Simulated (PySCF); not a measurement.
## C4H6F8O3Ru: property calculation

C4H6F8O3Ru, SMILES [OH2]->[Ru]12(<-[OH2])(<-[OH2])(<-[C](F)(F)=[C]->1(F)F)<-[C](F)(F)=[C]->2(F)F, computed with HF/STO-6G, RHF, dispersion D3(0), C-PCM solvent pyridine (PySCF 2.14.0).

The geometry comes from this level: GFN2-xTB.

Figures and captions count atoms from 1; PySCF's output counts them from 0.

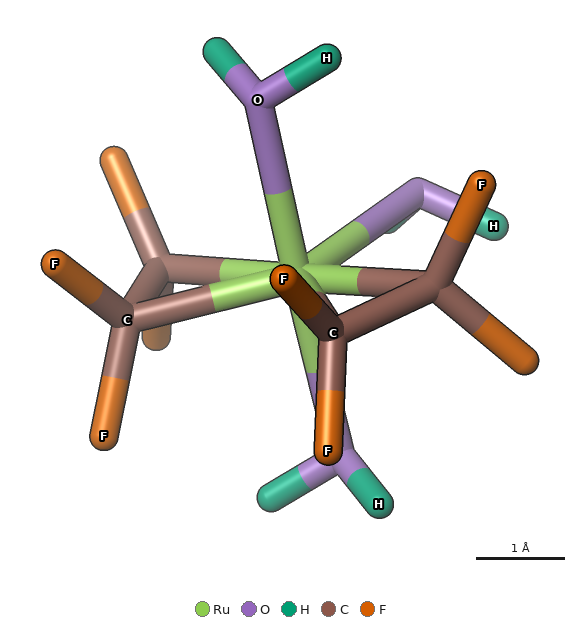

Fig. 1: The structure (stick view, seen at a tilt). Sticks mark near contacts.

Input file (calc.py)
```python
# [OH2]->[Ru]12(<-[OH2])(<-[OH2])(<-[C](F)(F)=[C]->1(F)F)<-[C](F)(F)=[C]->2(F)F
from pyscf import gto, scf, solvent

mol = gto.M(
    atom='''
Ru      -0.007920       0.080350      -0.032230
O        0.198890      -1.951800      -0.998540
H       -0.523020      -2.542400      -0.734650
H        1.024970      -2.384980      -0.735290
O       -0.212350       2.104720       0.843930
H       -1.048450       2.535600       0.616220
H        0.514720       2.696850       0.604590
O       -0.087470       1.066280      -2.219920
H       -0.822080       0.639160      -2.674640
H        0.723310       0.791710      -2.662790
C        1.521320      -0.336040       1.192180
F        1.784850      -1.661230       1.363620
F        1.618360       0.301870       2.368950
C        1.969930       0.286690      -0.021380
F        2.729500      -0.465070      -0.882310
F        2.519860       1.537070       0.057320
C       -1.443160      -0.627870       1.171550
F       -1.678420      -0.022360       2.346170
F       -1.446650      -1.979110       1.341260
C       -1.988160      -0.102050      -0.048540
F       -2.771590       1.017690       0.023020
F       -2.576440      -0.985070      -0.918530
''',
    spin=0,
    basis='sto-6g',
    max_memory=9920,
    verbose=4,
)

calc0 = scf.RHF(mol)
calc0 = calc0.PCM()
calc0.with_solvent.method = 'C-PCM'
calc0.with_solvent.eps = 12.978
calc0.init_guess = 'sap'
calc0.disp = 'd3zero'
calc0.kernel()

etot = calc0.e_tot
print('E = %.10f Eh' % etot)
calc0.analyze()
quad = calc0.quad_moment()
```

Run on 8 threads of Arm Neoverse V1, 24 GiB of memory available, shared host.

Launch command:
```bash
OMP_NUM_THREADS=8 python calc.py
```

Output
```
PySCF version 2.14.0

[INPUT] num. atoms = 22
[INPUT] num. electrons = 170
[INPUT] charge = 0
[INPUT] spin (= nelec alpha-beta = 2S) = 0
[INPUT] symmetry False subgroup None
[INPUT] Mole.unit = angstrom
[INPUT] Symbol           X                Y                Z      unit          X                Y                Z       unit  Magmom
[INPUT]  1 Ru    -0.007920000000   0.080350000000  -0.032230000000 AA   -0.014966630907   0.151839494109  -0.060905872995 Bohr   0.0
[INPUT]  2 O      0.198890000000  -1.951800000000  -0.998540000000 AA    0.375847628915  -3.688367449926  -1.886967124423 Bohr   0.0
[INPUT]  3 H     -0.523020000000  -2.542400000000  -0.734650000000 AA   -0.988364557670  -4.804439699094  -1.388287297412 Bohr   0.0
[INPUT]  4 H      1.024970000000  -2.384980000000  -0.735290000000 AA    1.936912585895  -4.506959012565  -1.389496722131 Bohr   0.0
[INPUT]  5 O     -0.212350000000   2.104720000000   0.843930000000 AA   -0.401283342551   3.977344368895   1.594796568304 Bohr   0.0
[INPUT]  6 H     -1.048450000000   2.535600000000   0.616220000000 AA   -1.981283355300   4.791589561447   1.164487032479 Bohr   0.0
[INPUT]  7 H      0.514720000000   2.696850000000   0.604590000000 AA    0.972679830836   5.096307899033   1.142509517651 Bohr   0.0
[INPUT]  8 O     -0.087470000000   1.066280000000  -2.219920000000 AA   -0.165294344116   2.014977172101  -4.195040818444 Bohr   0.0
[INPUT]  9 H     -0.822080000000   0.639160000000  -2.674640000000 AA   -1.553506052482   1.207837349777  -5.054337081807 Bohr   0.0
[INPUT] 10 H      0.723310000000   0.791710000000  -2.662790000000 AA    1.366857803159   1.496115070079  -5.031943827231 Bohr   0.0
[INPUT] 11 C      1.521320000000  -0.336040000000   1.192180000000 AA    2.874878147823  -0.635023566899   2.252893691184 Bohr   0.0
[INPUT] 12 F      1.784850000000  -1.661230000000   1.363620000000 AA    3.372877673430  -3.139269729911   2.576868337979 Bohr   0.0
[INPUT] 13 F      1.618360000000   0.301870000000   2.368950000000 AA    3.058257170951   0.570451625222   4.476666702788 Bohr   0.0
[INPUT] 14 C      1.969930000000   0.286690000000  -0.021380000000 AA    3.722628184564   0.541765582652  -0.040402344543 Bohr   0.0
[INPUT] 15 F      2.729500000000  -0.465070000000  -0.882310000000 AA    5.158007457000  -0.878854928751  -1.667324256965 Bohr   0.0
[INPUT] 16 F      2.519860000000   1.537070000000   0.057320000000 AA    4.761845272247   2.904641334285   0.108319101460 Bohr   0.0
[INPUT] 17 C     -1.443160000000  -0.627870000000   1.171550000000 AA   -2.727177153927  -1.186502341831   2.213908641234 Bohr   0.0
[INPUT] 18 F     -1.678420000000  -0.022360000000   2.346170000000 AA   -3.171754121992  -0.042254276145   4.433618741671 Bohr   0.0
[INPUT] 19 F     -1.446650000000  -1.979110000000   1.341260000000 AA   -2.733772298102  -3.739975870388   2.534614061834 Bohr   0.0
[INPUT] 20 C     -1.988160000000  -0.102050000000  -0.048540000000 AA   -3.757077891815  -0.192846551012  -0.091727306086 Bohr   0.0
[INPUT] 21 F     -2.771590000000   1.017690000000   0.023020000000 AA   -5.237546029583   1.923155379709   0.043501495387 Bohr   0.0
[INPUT] 22 F     -2.576440000000  -0.985070000000  -0.918530000000 AA   -4.868765976374  -1.861512513525  -1.735770137197 Bohr   0.0

nuclear repulsion = 2402.39371701652
number of shells = 62
number of NR pGTOs = 648
number of NR cGTOs = 108
basis = sto-6g
ecp = {}

******** <class 'pyscf.solvent._attach_solvent.PCMRHF'> ********
method = PCMRHF
initial guess = sap
damping factor = 0
level_shift factor = 0
DIIS = <class 'pyscf.scf.diis.CDIIS'>
diis_start_cycle = 1
diis_space = 8
diis_damp = 0
SCF conv_tol = 1e-09
SCF conv_tol_grad = None
SCF max_cycles = 50
direct_scf = True
direct_scf_tol = 1e-13
******** <class 'pyscf.solvent.pcm.PCM'> (In testing) ********

WARN: PCM is an experimental feature. It is still in testing.
Features and APIs may be changed in the future.

lebedev_order = 29 (302 grids per sphere)
eps = 12.978
frozen = False
Set gradient conv threshold to 3.16228e-05
Found SAP basis sapgrasplarge
  HOMO = -0.651692987416718  LUMO = -0.62745948466407  gap/eV = 0.65943
PCM E_diel = -0.0899869311642994
Solvent Energy = -0.0899869311642994
Calc dispersion correction with DFTD3.
Parameters: xc=hf, version=d3zero, atm=False
init E= -5586.94629229027
  HOMO = 0.588543128721857  LUMO = 0.623676725509937  gap/eV = 0.95603
PCM E_diel = -0.106221506035088
Solvent Energy = -0.106221506035088
cycle= 1 E= -5589.44343999451  delta_E= -2.5  |g|= 2.49  |ddm|= 6.54
  HOMO = -0.25380443528336  LUMO = -0.223241936514144  gap/eV = 0.83165
PCM E_diel = -0.0851810536676871
Solvent Energy = -0.0851810536676871
cycle= 2 E= -5587.8493191573  delta_E= 1.59  |g|= 2.62  |ddm|=  5.9
  HOMO = -0.00683559184523319  LUMO = 0.295102128116958  gap/eV = 8.21614
PCM E_diel = -0.0528680976094067
Solvent Energy = -0.0528680976094067
cycle= 3 E= -5591.18106866582  delta_E= -3.33  |g|= 0.796  |ddm|= 4.53
  HOMO = -0.193644719417839  LUMO = 0.293545539667046  gap/eV = 13.25712
PCM E_diel = -0.0364277601093468
Solvent Energy = -0.0364277601093468
cycle= 4 E= -5591.40346798554  delta_E= -0.222  |g|= 0.151  |ddm|= 1.11
  HOMO = -0.220783412799327  LUMO = 0.283761706499483  gap/eV = 13.72937
PCM E_diel = -0.0350293104157694
Solvent Energy = -0.0350293104157694
cycle= 5 E= -5591.41434790986  delta_E= -0.0109  |g|= 0.0489  |ddm|= 0.264
  HOMO = -0.221029729667726  LUMO = 0.280178441072051  gap/eV = 13.63857
PCM E_diel = -0.0339681770386074
Solvent Energy = -0.0339681770386074
cycle= 6 E= -5591.41583191179  delta_E= -0.00148  |g|= 0.0104  |ddm|= 0.135
  HOMO = -0.220566638252352  LUMO = 0.28286333943149  gap/eV = 13.69903
PCM E_diel = -0.0339937921768572
Solvent Energy = -0.0339937921768572
cycle= 7 E= -5591.41590319202  delta_E= -7.13e-05  |g|= 0.00263  |ddm|= 0.0248
  HOMO = -0.220730785443668  LUMO = 0.28322204617768  gap/eV = 13.71326
PCM E_diel = -0.034001461481161
Solvent Energy = -0.034001461481161
cycle= 8 E= -5591.41591086268  delta_E= -7.67e-06  |g|= 0.00111  |ddm|= 0.00925
  HOMO = -0.220748377265775  LUMO = 0.283206240653531  gap/eV = 13.71330
PCM E_diel = -0.0339939247023159
Solvent Energy = -0.0339939247023159
cycle= 9 E= -5591.41591236272  delta_E= -1.5e-06  |g|= 0.000487  |ddm|= 0.00398
  HOMO = -0.220762790711189  LUMO = 0.283249038530009  gap/eV = 13.71486
PCM E_diel = -0.0339890628031092
Solvent Energy = -0.0339890628031092
cycle= 10 E= -5591.41591280438  delta_E= -4.42e-07  |g|= 0.000177  |ddm|= 0.00277
  HOMO = -0.220753544552948  LUMO = 0.28327875492504  gap/eV = 13.71542
PCM E_diel = -0.0339913081607115
Solvent Energy = -0.0339913081607115
cycle= 11 E= -5591.4159128667  delta_E= -6.23e-08  |g|= 9.08e-05  |ddm|= 0.000966
  HOMO = -0.220755140297408  LUMO = 0.283275238321585  gap/eV = 13.71537
PCM E_diel = -0.0339916469911611
Solvent Energy = -0.0339916469911611
cycle= 12 E= -5591.41591288688  delta_E= -2.02e-08  |g|= 6.13e-05  |ddm|= 0.000488
  HOMO = -0.220755229958132  LUMO = 0.283270739437772  gap/eV = 13.71525
PCM E_diel = -0.0339917073119726
Solvent Energy = -0.0339917073119726
cycle= 13 E= -5591.4159128995  delta_E= -1.26e-08  |g|= 4.17e-05  |ddm|= 0.00044
  HOMO = -0.220755072874059  LUMO = 0.283270181797038  gap/eV = 13.71523
PCM E_diel = -0.0339917774399437
Solvent Energy = -0.0339917774399437
cycle= 14 E= -5591.41591290603  delta_E= -6.53e-09  |g|= 2.85e-05  |ddm|= 0.000339
  HOMO = -0.220755305099315  LUMO = 0.283269304131927  gap/eV = 13.71521
PCM E_diel = -0.0339918191996701
Solvent Energy = -0.0339918191996701
cycle= 15 E= -5591.41591291014  delta_E= -4.11e-09  |g|= 1.5e-05  |ddm|= 0.000352
  HOMO = -0.22075509839892  LUMO = 0.28327010351379  gap/eV = 13.71522
PCM E_diel = -0.0339919324122766
Solvent Energy = -0.0339919324122766
cycle= 16 E= -5591.41591291117  delta_E= -1.03e-09  |g|= 4.27e-06  |ddm|= 0.000226
  HOMO = -0.220755290535383  LUMO = 0.28327023524218  gap/eV = 13.71523
PCM E_diel = -0.033991932269797
Solvent Energy = -0.033991932269797
cycle= 17 E= -5591.41591291124  delta_E= -6.55e-11  |g|= 1.23e-06  |ddm|= 4.46e-05
  HOMO = -0.220755201640004  LUMO = 0.283270362296168  gap/eV = 13.71523
```

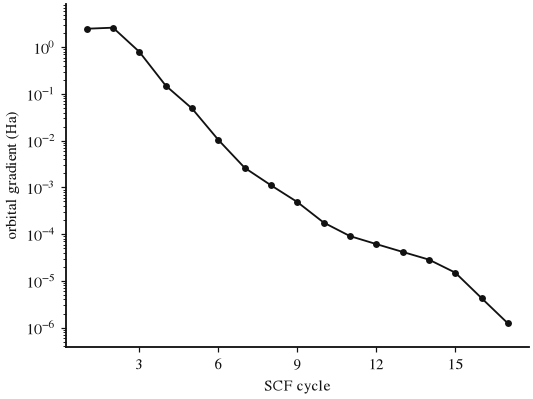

Fig. 2: Convergence of the self-consistent field: orbital gradient against the SCF cycle. The residual falls almost steadily, with no more than small rises.

```
PCM E_diel = -0.033991926890746
Solvent Energy = -0.033991926890746
Extra cycle  E= -5591.41591291124  delta_E= -1.82e-12  |g|= 6.23e-07  |ddm|= 2.92e-06
converged SCF energy = -5591.41591291124
E = -5591.4159129112 Eh
**** SCF Summaries ****
Total Energy =                       -5591.415912911239502
Nuclear Repulsion Energy =            2402.393717016524533
One-electron Energy =               -12554.433627859383705
Two-electron Energy =                 4560.691859170893622
Two-electron Coulomb Energy =         4821.598659753595712
DFT Exchange-Correlation Energy =     -260.906800582702090
HOMO-LUMO gap [eV] =                    13.715234184215383
Empirical Dispersion Energy =           -0.033869312382738
**** MO energy ****
MO #1   energy= -795.535507568176  occ= 2
MO #2   energy= -111.863892310831  occ= 2
MO #3   energy= -106.103130118353  occ= 2
MO #4   energy= -106.10296034202   occ= 2
MO #5   energy= -106.099918340932  occ= 2
MO #6   energy= -26.2451669526305  occ= 2
MO #7   energy= -26.2450682187088  occ= 2
MO #8   energy= -26.2401749114323  occ= 2
MO #9   energy= -26.2400581405353  occ= 2
MO #10  energy= -26.2353484021829  occ= 2
MO #11  energy= -26.2352560365154  occ= 2
MO #12  energy= -26.2321213441181  occ= 2
MO #13  energy= -26.2320605678649  occ= 2
MO #14  energy= -20.625807315362   occ= 2
MO #15  energy= -20.625621873419   occ= 2
MO #16  energy= -20.6119634749429  occ= 2
MO #17  energy= -19.6807100144423  occ= 2
MO #18  energy= -17.8090994892843  occ= 2
MO #19  energy= -17.8081982107437  occ= 2
MO #20  energy= -17.7971091947281  occ= 2
MO #21  energy= -11.2308904305281  occ= 2
MO #22  energy= -11.2307464388656  occ= 2
MO #23  energy= -11.2139983529971  occ= 2
MO #24  energy= -11.213855355528   occ= 2
MO #25  energy= -10.8925352546564  occ= 2
MO #26  energy= -10.8919781454617  occ= 2
MO #27  energy= -10.8875644615344  occ= 2
MO #28  energy= -10.8844503862774  occ= 2
MO #29  energy= -10.8679686065779  occ= 2
MO #30  energy= -2.96565990677158  occ= 2
MO #31  energy= -2.11743395119734  occ= 2
MO #32  energy= -2.10068047221526  occ= 2
MO #33  energy= -2.0938762344489   occ= 2
MO #34  energy= -1.53084161259602  occ= 2
MO #35  energy= -1.52926505281552  occ= 2
MO #36  energy= -1.51032101702281  occ= 2
MO #37  energy= -1.50987111607861  occ= 2
MO #38  energy= -1.46919056678838  occ= 2
MO #39  energy= -1.46841078971095  occ= 2
MO #40  energy= -1.45556565931923  occ= 2
MO #41  energy= -1.4554312186164   occ= 2
MO #42  energy= -1.35074734252486  occ= 2
MO #43  energy= -1.34829784143531  occ= 2
MO #44  energy= -1.3421807996753   occ= 2
MO #45  energy= -0.932303390907478 occ= 2
MO #46  energy= -0.913567863456476 occ= 2
MO #47  energy= -0.701132900773519 occ= 2
MO #48  energy= -0.701107190531972 occ= 2
MO #49  energy= -0.699850678591863 occ= 2
MO #50  energy= -0.695108264442095 occ= 2
MO #51  energy= -0.684737277097518 occ= 2
MO #52  energy= -0.625772792998106 occ= 2
MO #53  energy= -0.619115801341085 occ= 2
MO #54  energy= -0.614060959845365 occ= 2
MO #55  energy= -0.604465315228212 occ= 2
MO #56  energy= -0.603396972009352 occ= 2
MO #57  energy= -0.580541618755232 occ= 2
MO #58  energy= -0.566836236119866 occ= 2
MO #59  energy= -0.562529915521992 occ= 2
MO #60  energy= -0.54958388033677  occ= 2
MO #61  energy= -0.540300801075601 occ= 2
MO #62  energy= -0.538861909858836 occ= 2
MO #63  energy= -0.533008812422028 occ= 2
MO #64  energy= -0.532049345170791 occ= 2
MO #65  energy= -0.494035085750116 occ= 2
MO #66  energy= -0.489736771332686 occ= 2
MO #67  energy= -0.489347346459041 occ= 2
MO #68  energy= -0.485847514743684 occ= 2
MO #69  energy= -0.475154912314175 occ= 2
MO #70  energy= -0.470823376460308 occ= 2
MO #71  energy= -0.470719687373375 occ= 2
MO #72  energy= -0.464248823321771 occ= 2
MO #73  energy= -0.463994775099384 occ= 2
MO #74  energy= -0.440533072844811 occ= 2
MO #75  energy= -0.439302837195733 occ= 2
MO #76  energy= -0.43401657806479  occ= 2
MO #77  energy= -0.433312206315148 occ= 2
MO #78  energy= -0.423891765390099 occ= 2
MO #79  energy= -0.416856763612854 occ= 2
MO #80  energy= -0.279253908746003 occ= 2
MO #81  energy= -0.277382515611902 occ= 2
MO #82  energy= -0.276207898097016 occ= 2
MO #83  energy= -0.264419381707197 occ= 2
MO #84  energy= -0.230610415430681 occ= 2
MO #85  energy= -0.220755201640004 occ= 2
MO #86  energy= 0.283270362296168  occ= 0
MO #87  energy= 0.327131352693821  occ= 0
MO #88  energy= 0.367186489335035  occ= 0
MO #89  energy= 0.382064047688029  occ= 0
MO #90  energy= 0.494213197194733  occ= 0
MO #91  energy= 0.533177188111682  occ= 0
MO #92  energy= 0.538727215670592  occ= 0
MO #93  energy= 0.551941282721938  occ= 0
MO #94  energy= 0.621148979940564  occ= 0
MO #95  energy= 0.628100654145625  occ= 0
MO #96  energy= 0.653006052358363  occ= 0
MO #97  energy= 0.658438234641405  occ= 0
MO #98  energy= 0.660561653728498  occ= 0
MO #99  energy= 0.668582826558243  occ= 0
MO #100 energy= 0.668859251652415  occ= 0
MO #101 energy= 0.677272128044554  occ= 0
MO #102 energy= 0.722110734113854  occ= 0
MO #103 energy= 0.745031909819851  occ= 0
MO #104 energy= 0.757131378811324  occ= 0
MO #105 energy= 0.803728855731596  occ= 0
MO #106 energy= 0.804830119131978  occ= 0
MO #107 energy= 0.845314794326227  occ= 0
MO #108 energy= 0.849702846050209  occ= 0
 ** Mulliken pop on meta-lowdin orthogonal AOs  **
 ** Mulliken pop  **
pop of  0 Ru 1s           2.00000
pop of  0 Ru 2s           1.99996
pop of  0 Ru 3s           1.99973
pop of  0 Ru 4s           1.99915
pop of  0 Ru 5s           0.52841
pop of  0 Ru 2px          2.00000
pop of  0 Ru 2py          2.00000
pop of  0 Ru 2pz          2.00000
pop of  0 Ru 3px          1.99995
pop of  0 Ru 3py          1.99996
pop of  0 Ru 3pz          1.99997
pop of  0 Ru 4px          1.99945
pop of  0 Ru 4py          1.99925
pop of  0 Ru 4pz          1.99905
pop of  0 Ru 5px          0.05907
pop of  0 Ru 5py          0.08382
pop of  0 Ru 5pz          0.09461
pop of  0 Ru 3dxy         1.99990
pop of  0 Ru 3dyz         1.99991
pop of  0 Ru 3dz^2        1.99987
pop of  0 Ru 3dxz         1.99976
pop of  0 Ru 3dx2-y2      1.99972
pop of  0 Ru 4dxy         1.73799
pop of  0 Ru 4dyz         1.05043
pop of  0 Ru 4dz^2        1.24696
pop of  0 Ru 4dxz         1.20795
pop of  0 Ru 4dx2-y2      0.75301
pop of  1 O 1s            1.99996
pop of  1 O 2s            1.64627
pop of  1 O 2px           1.19762
pop of  1 O 2py           1.56149
pop of  1 O 2pz           1.89134
pop of  2 H 1s            0.77615
pop of  3 H 1s            0.77617
pop of  4 O 1s            1.99996
pop of  4 O 2s            1.63775
pop of  4 O 2px           1.19418
pop of  4 O 2py           1.55564
pop of  4 O 2pz           1.90879
pop of  5 H 1s            0.77276
pop of  6 H 1s            0.77290
pop of  7 O 1s            1.99996
pop of  7 O 2s            1.65336
pop of  7 O 2px           1.18385
pop of  7 O 2py           1.81175
pop of  7 O 2pz           1.63970
pop of  8 H 1s            0.78578
pop of  9 H 1s            0.78579
pop of  10 C 1s           1.99995
pop of  10 C 2s           1.12402
pop of  10 C 2px          1.31160
pop of  10 C 2py          0.78286
pop of  10 C 2pz          0.86052
pop of  11 F 1s           1.99999
pop of  11 F 2s           1.88339
pop of  11 F 2px          1.94541
pop of  11 F 2py          1.38193
pop of  11 F 2pz          1.94402
pop of  12 F 1s           1.99999
pop of  12 F 2s           1.87643
pop of  12 F 2px          1.96118
pop of  12 F 2py          1.82295
pop of  12 F 2pz          1.48183
pop of  13 C 1s           1.99994
pop of  13 C 2s           1.15586
pop of  13 C 2px          1.18054
pop of  13 C 2py          0.79360
pop of  13 C 2pz          1.02676
pop of  14 F 1s           1.99999
pop of  14 F 2s           1.88716
pop of  14 F 2px          1.76589
pop of  14 F 2py          1.77969
pop of  14 F 2pz          1.72446
pop of  15 F 1s           1.99999
pop of  15 F 2s           1.88528
pop of  15 F 2px          1.85501
pop of  15 F 2py          1.45016
pop of  15 F 2pz          1.96472
pop of  16 C 1s           1.99995
pop of  16 C 2s           1.12420
pop of  16 C 2px          1.30815
pop of  16 C 2py          0.78665
pop of  16 C 2pz          0.86033
pop of  17 F 1s           1.99999
pop of  17 F 2s           1.87652
pop of  17 F 2px          1.94704
pop of  17 F 2py          1.83523
pop of  17 F 2pz          1.48379
pop of  18 F 1s           1.99999
pop of  18 F 2s           1.88333
pop of  18 F 2px          1.96783
pop of  18 F 2py          1.35928
pop of  18 F 2pz          1.94427
pop of  19 C 1s           1.99994
pop of  19 C 2s           1.15601
pop of  19 C 2px          1.14702
pop of  19 C 2py          0.83303
pop of  19 C 2pz          1.02083
pop of  20 F 1s           1.99999
pop of  20 F 2s           1.88535
pop of  20 F 2px          1.75071
pop of  20 F 2py          1.55440
pop of  20 F 2pz          1.96487
pop of  21 F 1s           1.99999
pop of  21 F 2s           1.88709
pop of  21 F 2px          1.84092
pop of  21 F 2py          1.71017
pop of  21 F 2pz          1.71894
 ** Mulliken atomic charges  **
charge of    0Ru =      1.24211
charge of    1O =     -0.29668
charge of    2H =      0.22385
charge of    3H =      0.22383
charge of    4O =     -0.29632
charge of    5H =      0.22724
charge of    6H =      0.22710
charge of    7O =     -0.28862
charge of    8H =      0.21422
charge of    9H =      0.21421
charge of   10C =     -0.07895
charge of   11F =     -0.15474
charge of   12F =     -0.14238
charge of   13C =     -0.15671
charge of   14F =     -0.15719
charge of   15F =     -0.15516
charge of   16C =     -0.07929
charge of   17F =     -0.14257
charge of   18F =     -0.15470
charge of   19C =     -0.15684
charge of   20F =     -0.15532
charge of   21F =     -0.15710
Dipole moment(X, Y, Z, Debye): -0.11434,  1.70008, -7.50003
Traceless quadrupole moment (Debye*A):
```

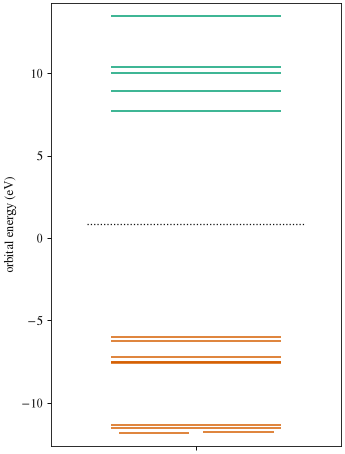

Fig. 3: Orbital energies near the frontier; the dotted line parts filled from empty levels, and levels within 0.02 eV of each other stand side by side. Highest filled −6.01 eV, lowest empty 7.71 eV, 13.72 eV apart.

Summary

```csv
quantity,value
outcome,converged
total energy,−5591.415913 hartree
dispersion energy,−0.033869 hartree
solvation energy,−0.033992 hartree
basis functions,108
HOMO,−6.01 eV
LUMO,7.71 eV
dipole moment,7.69 D
wall time,65 s (CPU time 8.6 min)
peak memory,1 GiB
```

Notes

Settings noted for this run: tied set to false; basis set to STO-6G (from CRENBS); guess set to sap (from minao). Also noted for this run: no relativistic term for heavy atoms.
